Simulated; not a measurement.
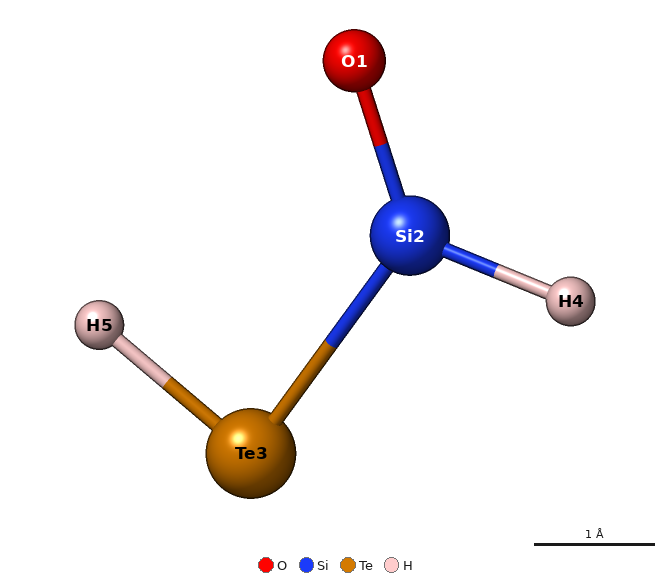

The atoms are numbered. The computed structure is the end point of a PBE-D4/def2-SVP optimisation. No frequency run is at hand to confirm it as a minimum.

What are the angles O1–Si2–Te3, O1–Si2–H4, Te3–Si2–H4, Si2–Te3–H5?

```tsv
angle	degrees
O1–Si2–Te3	126.3
O1–Si2–H4	125.3
Te3–Si2–H4	108.4
Si2–Te3–H5	89.2
```

The run behind this (5 atoms in its input) took 20 s on 2 threads of Arm Neoverse V1. The host was shared, so the time is rough. The program was a development build.
